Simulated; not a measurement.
# SnMo: the cost of one run

Computed with an electronic-structure code (DFT PBE, scalar-relativistic, plane waves, PAW, unless a step's input says otherwise).

**1. Starting point**

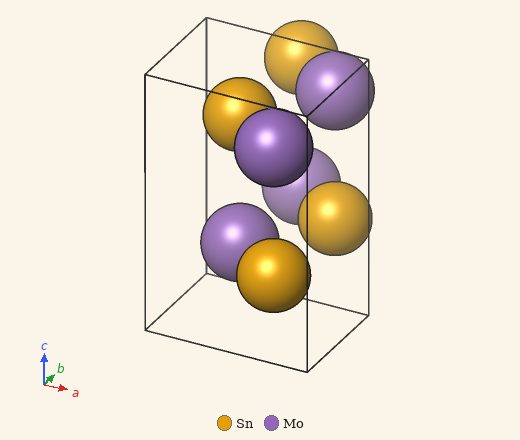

Start, viewed slightly off an axis; tin amber, molybdenum purple. 1×2×1 cells are drawn.

Coordinates:

```
CELL_PARAMETERS angstrom
4.70218 0.00000 0.00000
-2.35109 4.07220 0.00000
0.00000 0.00000 5.38717
ATOMIC_POSITIONS crystal
Sn 0.66667 0.33333 0.25000
Sn 0.33333 0.66667 0.75000
Mo 0.66667 0.33333 0.75000
Mo 0.33333 0.66667 0.25000
```

It is the end of an earlier relaxation with the same method, from a database cell with other species swapped in; it needn't be the stable form of this composition. At a tolerance of 0.05 Å it has space group P6_3/mmc (No. 194); it has 25.79 Å³/atom, an uncorrected energy of +1.10 eV/atom over the elements.

**2. Electronic structure at the relaxed geometry**

File input.yaml:

```yaml
crystal:
  lattice:
    - [4.7021755004, 0.0, 0.0]
    - [-2.3510877502, 4.0722034364, 0.0]
    - [0.0, 0.0, 5.3871704649]
  atoms:
    - { symbol: Sn, position: [0.6666666667, 0.3333333333, 0.25] }
    - { symbol: Sn, position: [0.3333333333, 0.6666666667, 0.75] }
    - { symbol: Mo, position: [0.6666666667, 0.3333333333, 0.75] }
    - { symbol: Mo, position: [0.3333333333, 0.6666666667, 0.25] }
basis:
  ecutwfc: 420
kpoints:
  mp_grid: { grid: [12, 12, 10] }
  band_path:
    path:
      - [[0.0, 0.0, 0.0], [0.5, 0.0, 0.0], [0.33333333, 0.33333333, 0.0], [0.0, 0.0, 0.0], [0.0, 0.0, 0.5], [0.5, 0.0, 0.5], [0.33333333, 0.33333333, 0.5], [0.0, 0.0, 0.5]]
      - [[0.5, 0.0, 0.5], [0.5, 0.0, 0.0]]
      - [[0.33333333, 0.33333333, 0.5], [0.33333333, 0.33333333, 0.0]]
    npoints: 14
hamiltonian:
  xc: pbe
scf:
  occupations: { method: gaussian, width: 0.1 }
  n_extra_bands: 10
output:
  forces: true
  stress: true
  eigenvalues: true
  populations: true
  dos: { projected: true, de: 0.02, nscf_kmesh: { grid: [15, 15, 12] } }
  bader: true
  write_density: true
  write_potential: true
  elf: true
  volumetric_format: npy
```

Started as:

```
> dft run input.yaml --threads 1 --pin off --max-ram 2560MiB --backend cpu --events-out ev --progress --plain --runs-dir out
```

What time and memory should one allow on 1 thread of Arm Neoverse V1, shared host?

About 100 s, with a peak of 0.7 GiB.
